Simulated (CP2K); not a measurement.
**SiNHF3 (SMILES [NH][Si](F)(F)F) at UBLYP-D3(BJ)/DZVP-MOLOPT-SR-GTH (core potential)**

Aim: the energy change on altering one bond length of SiNHF3 at UBLYP-D3(BJ)/DZVP-MOLOPT-SR-GTH (core potential), from 2 runs. 

The results are computed with CP2K 2026.2.

**1. Starting point**

SiNHF3 has 6 atoms, charge 0, and is taken as a doublet. SMILES: `[NH][Si](F)(F)F`. The coordinates come from a PBE0-D4/def2-TZVP relaxation.

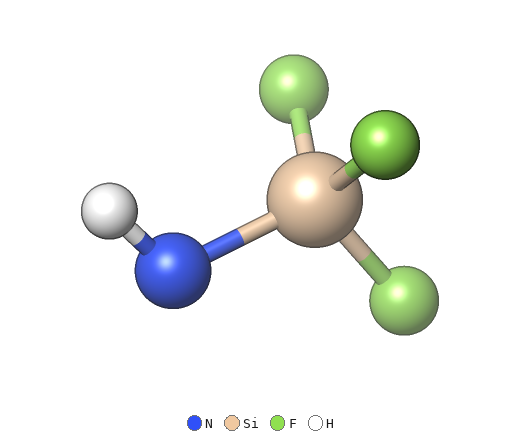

Viewed from a chosen angle; nitrogen blue, silicon light orange, fluorine green, hydrogen white.

**2. The energy at UBLYP-D3(BJ)/DZVP-MOLOPT-SR-GTH (core potential)**

run.inp reads:

```
&GLOBAL
    PROJECT run
    RUN_TYPE ENERGY
    PRINT_LEVEL MEDIUM
&END GLOBAL

&FORCE_EVAL
    METHOD QS
    &DFT
        BASIS_SET_FILE_NAME BASIS_MOLOPT
        POTENTIAL_FILE_NAME GTH_POTENTIALS
        MULTIPLICITY 2
        LSD T
        &QS
            METHOD GPW
            EPS_DEFAULT 1.0E-10
        &END QS
        &MGRID
            CUTOFF 400
            REL_CUTOFF 50
            NGRIDS 4
        &END MGRID
        &POISSON
            PERIODIC NONE
            POISSON_SOLVER MULTIPOLE
        &END POISSON
        &SCF
            SCF_GUESS ATOMIC
            EPS_SCF 1.0E-05
            MAX_SCF 40
            &OT
                MINIMIZER DIIS
                PRECONDITIONER FULL_ALL
            &END OT
            &OUTER_SCF
                EPS_SCF 1.0E-05
                MAX_SCF 2
            &END OUTER_SCF
        &END SCF
        &XC
            &XC_FUNCTIONAL BLYP
            &END XC_FUNCTIONAL
            &VDW_POTENTIAL
                POTENTIAL_TYPE PAIR_POTENTIAL
                &PAIR_POTENTIAL
                    TYPE DFTD3(BJ)
                    PARAMETER_FILE_NAME dftd3.dat
                    REFERENCE_FUNCTIONAL BLYP
                    R_CUTOFF 15
                &END PAIR_POTENTIAL
            &END VDW_POTENTIAL
        &END XC
        &PRINT
            &MOMENTS
                PERIODIC F
                REFERENCE COM
                MAX_MOMENT 1
            &END MOMENTS
            &MO_CUBES
                NLUMO 2
                NHOMO -1
                WRITE_CUBE F
            &END MO_CUBES
            &HIRSHFELD OFF
            &END HIRSHFELD
        &END PRINT
    &END DFT
    &SUBSYS
        &CELL
            ABC 9.6 9.3 10.5
            PERIODIC NONE
        &END CELL
        &COORD
            UNIT bohr
            N     -1.8415381     1.1425284     1.3490755
            Si     0.3658510    -0.1693195    -0.6540342
            F     -0.1645951     0.7324578    -3.4253176
            F      0.2326253    -3.1395910    -0.6239876
            F      3.1223945     0.6795455     0.0672743
            H     -1.6351800     0.6338141     3.1996843
        &END COORD
        &TOPOLOGY
            &CENTER_COORDINATES
            &END CENTER_COORDINATES
        &END TOPOLOGY
        &KIND N
            BASIS_SET DZVP-MOLOPT-SR-GTH-q5
            POTENTIAL GTH-BLYP-q5
        &END KIND
        &KIND Si
            BASIS_SET DZVP-MOLOPT-SR-GTH-q4
            POTENTIAL GTH-BLYP-q4
        &END KIND
        &KIND F
            BASIS_SET DZVP-MOLOPT-SR-GTH-q7
            POTENTIAL GTH-BLYP-q7
        &END KIND
        &KIND H
            BASIS_SET DZVP-MOLOPT-SR-GTH-q1
            POTENTIAL GTH-BLYP-q1
        &END KIND
    &END SUBSYS
&END FORCE_EVAL
```

Started as:

```
$ OMP_NUM_THREADS=1 cp2k.psmp run.inp > run.out
```

The log of the run (excerpt; [...] marks lines left out):

```text
CP2K| version string:                                       CP2K version 2026.2
[...]
 GLOBAL| Method name                                                        CP2K
[...]
 GLOBAL| Run type                                                         ENERGY
[...]
 DFT| Spin unrestricted (spin-polarized) Kohn-Sham calculation               UKS
 DFT| Multiplicity                                                             2
[...]
 DFT| Charge                                                                   0
[...]
 FUNCTIONAL| BECKE88:
 FUNCTIONAL| LYP:
[...]
 QS| Method:                                                                 GPW
[...]
 QS| Density cutoff [a.u.]:                                                200.0
[...]
 QS| Relative density cutoff [a.u.]:                                        25.0
[...]
                             - Atoms:                                          6
[...]
                             - Spherical basis functions:                     70
[...]
 Number of electrons:                                                         16
[...]
     1 OT DIIS     0.15E+00    1.4     0.09037596       -84.5157574064 -8.45E+01
[...]
    28 OT DIIS     0.15E+00    1.7     0.00000669       -87.3011559957 -7.46E-08
  *** SCF run converged in    28 steps ***
[...]
  Overlap energy of the core charge distribution:               0.00000010441708
  Self energy of the core charge distribution:               -230.52012536543771
  Core Hamiltonian energy:                                     64.90039869386889
  Hartree energy:                                              96.49145059053336
  Exchange-correlation energy:                                -18.16527511439767
  Dispersion energy:                                           -0.00760490465336
  Total energy:                                               -87.30115599566943
[...]
                     Mulliken Population Analysis
 #  Atom  Element  Kind  Atomic population (alpha,beta) Net charge  Spin moment
       1     N        1         3.064436     2.103669    -0.168105     0.960767
       2     Si       2         1.545428     1.529804     0.924768     0.015625
       3     F        3         3.647920     3.644730    -0.292650     0.003190
       4     F        3         3.653249     3.638500    -0.291749     0.014750
       5     F        3         3.653576     3.638584    -0.292159     0.014992
       6     H        4         0.435390     0.444714     0.119895    -0.009324
 # Total charge and spin       16.000000    15.000000     0.000000     1.000000
[...]
  Dipole moment [Debye]
    X= -0.8739037E-01 Y= -0.2655717E+00 Z=  0.1741057E+01  Total=      1.7633617
[...]
 WARNING : did not converge in ot_eigensolver
 number of iterations          299  exceeded maximum
 current gradient / target gradient   2.3109455097770726E-005  /    1.0000000000000001E-005
[...]
 WARNING : did not converge in ot_eigensolver
 number of iterations          299  exceeded maximum
 current gradient / target gradient   1.9576841660742332E-005  /    1.0000000000000001E-005
[...]
 HOMO - LUMO gap [eV] :    1.825746
 ENERGY| Total FORCE_EVAL ( QS ) energy [hartree]            -87.301155995669433
[...]
```

It took 50 s on 1 thread of Arm Neoverse V1, shared host; peak memory 1 GiB.

**3. The distorted shape**

mol.inp reads:

```
&GLOBAL
    PROJECT mol
    RUN_TYPE ENERGY
    PRINT_LEVEL MEDIUM
&END GLOBAL

&FORCE_EVAL
    METHOD Quickstep
    &DFT
        BASIS_SET_FILE_NAME BASIS_MOLOPT
        POTENTIAL_FILE_NAME GTH_POTENTIALS
        MULTIPLICITY 2
        LSD T
        &QS
            METHOD GPW
            EPS_DEFAULT 1.0E-10
        &END QS
        &MGRID
            CUTOFF 400
            REL_CUTOFF 50
            NGRIDS 4
        &END MGRID
        &POISSON
            PERIODIC NONE
            POISSON_SOLVER MULTIPOLE
        &END POISSON
        &SCF
            SCF_GUESS ATOMIC
            EPS_SCF 1.0E-05
            MAX_SCF 40
            &OT
                MINIMIZER DIIS
                PRECONDITIONER FULL_ALL
            &END OT
            &OUTER_SCF
                EPS_SCF 1.0E-05
                MAX_SCF 2
            &END OUTER_SCF
        &END SCF
        &XC
            &XC_FUNCTIONAL BLYP
            &END XC_FUNCTIONAL
            &VDW_POTENTIAL
                POTENTIAL_TYPE PAIR_POTENTIAL
                &PAIR_POTENTIAL
                    TYPE DFTD3(BJ)
                    PARAMETER_FILE_NAME dftd3.dat
                    REFERENCE_FUNCTIONAL BLYP
                    R_CUTOFF 15
                &END PAIR_POTENTIAL
            &END VDW_POTENTIAL
        &END XC
        &PRINT
            &MOMENTS
                PERIODIC F
                REFERENCE COM
                MAX_MOMENT 1
            &END MOMENTS
            &MO_CUBES
                NLUMO 2
                NHOMO -1
                WRITE_CUBE F
            &END MO_CUBES
            &HIRSHFELD OFF
            &END HIRSHFELD
        &END PRINT
    &END DFT
    &SUBSYS
        &CELL
            ABC 9.6 9.4 11.7
            PERIODIC NONE
        &END CELL
        &COORD
            N     -0.749948     0.222854     1.887058
            Si     0.418152    -0.471346     0.827058
            F     -0.087100     0.387600    -1.812600
            F      0.347652    -2.043146     0.842958
            F      1.876852    -0.022146     1.208758
            H     -0.640748    -0.046346     2.866358
        &END COORD
        &TOPOLOGY
            &CENTER_COORDINATES
            &END CENTER_COORDINATES
        &END TOPOLOGY
        &KIND N
            BASIS_SET DZVP-MOLOPT-SR-GTH-q5
            POTENTIAL GTH-BLYP-q5
        &END KIND
        &KIND Si
            BASIS_SET DZVP-MOLOPT-SR-GTH-q4
            POTENTIAL GTH-BLYP-q4
        &END KIND
        &KIND F
            BASIS_SET DZVP-MOLOPT-SR-GTH-q7
            POTENTIAL GTH-BLYP-q7
        &END KIND
        &KIND H
            BASIS_SET DZVP-MOLOPT-SR-GTH-q1
            POTENTIAL GTH-BLYP-q1
        &END KIND
    &END SUBSYS
&END FORCE_EVAL
```

Started as:

```
$ OMP_NUM_THREADS=1 cp2k.psmp -i mol.inp -o mol.out
```

The log of the run (excerpt; [...] marks lines left out):

```text
CP2K| version string:                                       CP2K version 2026.2
[...]
 GLOBAL| Method name                                                        CP2K
[...]
 GLOBAL| Run type                                                         ENERGY
[...]
 DFT| Spin unrestricted (spin-polarized) Kohn-Sham calculation               UKS
 DFT| Multiplicity                                                             2
[...]
 DFT| Charge                                                                   0
[...]
 FUNCTIONAL| BECKE88:
 FUNCTIONAL| LYP:
[...]
 QS| Method:                                                                 GPW
[...]
 QS| Density cutoff [a.u.]:                                                200.0
[...]
 QS| Relative density cutoff [a.u.]:                                        25.0
[...]
                             - Atoms:                                          6
[...]
                             - Spherical basis functions:                     70
[...]
 Number of electrons:                                                         16
[...]
     1 OT DIIS     0.15E+00    1.7     0.11611544       -84.1139242441 -8.41E+01
[...]
    15 OT DIIS     0.15E+00    2.0     0.00000850       -87.1258443500 -2.52E-07
  *** SCF run converged in    15 steps ***
[...]
  Overlap energy of the core charge distribution:               0.00000009114738
  Self energy of the core charge distribution:               -230.52012536543771
  Core Hamiltonian energy:                                     64.22981272692499
  Hartree energy:                                              97.11650778021412
  Exchange-correlation energy:                                -17.94428023846122
  Dispersion energy:                                           -0.00775934441887
  Total energy:                                               -87.12584435003131
[...]
  Dipole moment [Debye]
    X=  0.7284315E+00 Y= -0.1533527E+01 Z=  0.5378049E+01  Total=      5.6396564
[...]
 WARNING : did not converge in ot_eigensolver
 number of iterations          299  exceeded maximum
 current gradient / target gradient   4.7134288741903135E-005  /    1.0000000000000001E-005
[...]
 HOMO - LUMO gap [eV] :    0.210873
 ENERGY| Total FORCE_EVAL ( QS ) energy [hartree]            -87.125844350031315
[...]
```

Run time: 1.9 min. Hardware: 1 thread of Arm Neoverse V1, shared host; peak memory 1.1 GiB.

**4. Results**

Level: UBLYP-D3(BJ)/DZVP-MOLOPT-SR-GTH (core potential).

| quantity | value |
| --- | --- |
| first shape: total energy | -87.30116 Eh |
| first shape: dipole moment | 1.76 D |
| first shape: HOMO energy (highest over α and β) | -7.61 eV |
| first shape: LUMO energy (lowest over α and β) | -5.79 eV |
| first shape: dispersion energy | -19.97 kJ/mol |
| first shape: ⟨S²⟩ | 0.753 |
| distorted shape: total energy | -87.12584 Eh |
| distorted shape: dipole moment | 5.64 D |
| distorted shape: HOMO energy (highest over α and β) | -6.94 eV |
| distorted shape: LUMO energy (lowest over α and β) | -6.73 eV |
| distorted shape: dispersion energy | -20.37 kJ/mol |
| distorted shape: ⟨S²⟩ | 0.765 |
| energy change with the Si2–F3 bond stretched from 1.568 to 2.821 Å | 4.770 eV |

With the Si2–F3 bond stretched from 1.568 to 2.821 Å the energy rises by 4.77 eV (460 kJ/mol). The first shape isn't relaxed at this level, so the change isn't measured from a minimum.
